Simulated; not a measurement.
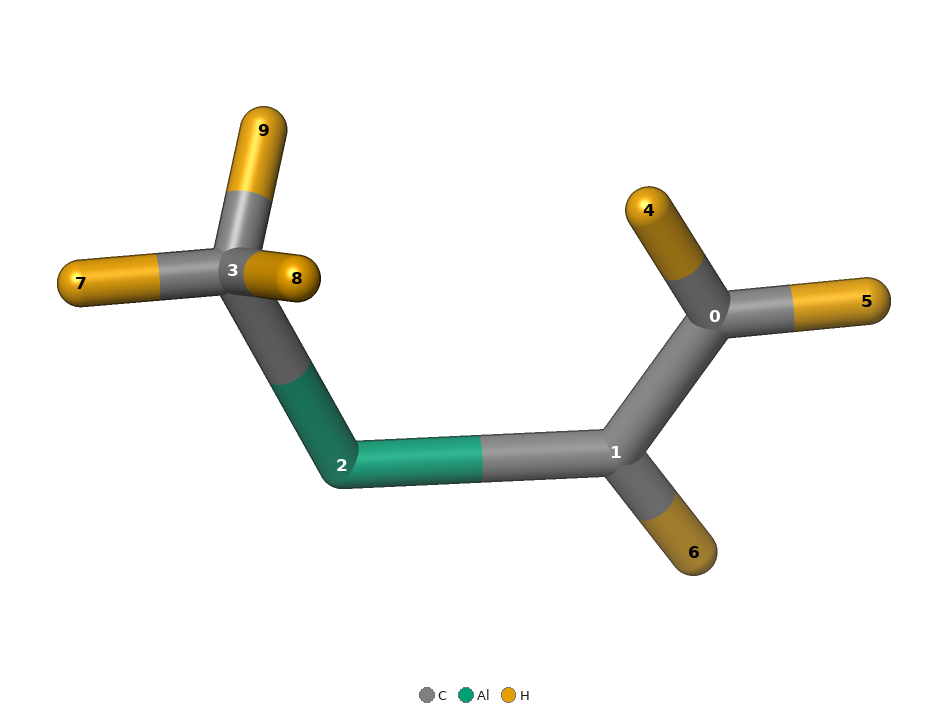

The picture shows the input geometry. Atoms are numbered from 0, in the order of the input.

Input:

```yaml
crystal:
  periodic: [false, false, false]
  atoms:
    - {symbol: C, position_ang: [-1.105179, -0.956141, -0.900967]}
    - {symbol: C, position_ang: [0.203508, -1.108383, -1.119985]}
    - {symbol: Al, position_ang: [1.485691, -0.034382, -0.093718]}
    - {symbol: C, position_ang: [0.716773, 1.229274, 1.207920]}
    - {symbol: H, position_ang: [-1.488345, -0.249890, -0.166695]}
    - {symbol: H, position_ang: [-1.865514, -1.523075, -1.437525]}
    - {symbol: H, position_ang: [0.497891, -1.838212, -1.873556]}
    - {symbol: H, position_ang: [1.472457, 1.794077, 1.756219]}
    - {symbol: H, position_ang: [0.064890, 1.945205, 0.694632]}
    - {symbol: H, position_ang: [0.100929, 0.690424, 1.936777]}
basis:
  gaussian: {orbitals: def2-SVP}
magnetization: {spin_polarized: true, initial_magnetization: 1}
hamiltonian: {xc: {name: revPBE}, dispersion: d3bjatm}
md: {timestep: 1 fs, n_steps: 50, ensemble: nve, temperature: 700, initial_velocities: maxwell_boltzmann, seed: 51}
```

It was started with:

```sh
dft run in.yaml --threads 4 --pin off --events-out ev --progress --plain --max-ram 10444MiB
```

Output (its end):

```
mean field -9796.84491082 eV, -360.0274099326 hartree, gradient 1.5e-5 eV, S^2 0.751151; 0 other end points of the search recorded, 0 dependent functions left out
the calculation of the forces begins
reference -9796.84495894 eV, -360.0274117011 hartree; 19, 18 occupied and 71, 72 virtual orbitals, 1015 factors
1015 factors; their error is unknown
mean field -9796.84491082 eV, -360.0274099326 hartree, gradient 1.7e-5 eV, S^2 0.751151; 1 other end points of the search recorded, 0 dependent functions left out
the calculation of the forces begins
reference -9796.84495894 eV, -360.0274117011 hartree; 19, 18 occupied and 71, 72 virtual orbitals, 1015 factors
md step    50: t =    50.00 fs  T =   380.3 K  F+E_penalty+E_count = -9797.32790711 eV  E_kin = 0.393239 eV  conserved = -9796.93466773 eV  (34 SCF iters, 3 dispersion substeps)
Total energy: -9797.32795523 eV, -360.0451614874 hartree
Atom 0 at    -1.058610    -1.132528    -0.877496 Å, force    -1.528736    -0.186530     1.956006 eV/Å
Atom 1 at     0.170015    -0.819042    -1.280218 Å, force     1.341646     0.100170    -1.844628 eV/Å
Atom 2 at     1.422207    -0.135164     0.059852 Å, force     1.027535    -1.579932    -1.094482 eV/Å
Atom 3 at     0.805397     1.295965     1.062197 Å, force    -0.663248     2.603982     1.462015 eV/Å
Atom 4 at    -1.398577    -1.037397     0.238794 Å, force     0.378782    -0.092256    -1.619186 eV/Å
Atom 5 at    -1.810240    -1.514823    -1.578270 Å, force    -0.407327    -0.178641    -0.020693 eV/Å
Atom 6 at     0.383679    -0.984450    -2.400507 Å, force    -0.117103     0.159963     1.226480 eV/Å
Atom 7 at     1.485989     2.213284     0.911644 Å, force    -0.795097    -0.725277    -0.068446 eV/Å
Atom 8 at    -0.279111     1.561994     0.827243 Å, force     0.884109    -0.040156     0.145221 eV/Å
Atom 9 at     0.888045     1.137005     2.166269 Å, force    -0.120561    -0.061323    -0.142287 eV/Å
Dipole moment:    -0.071296     0.093236     0.039588 e Å
```

Self-consistency was reached.

Timing: the run behind this (10 atoms in its input) needed 32 s of wall time on 4 threads of Intel Xeon 6975P-C. The host was shared, and the program was a development build.
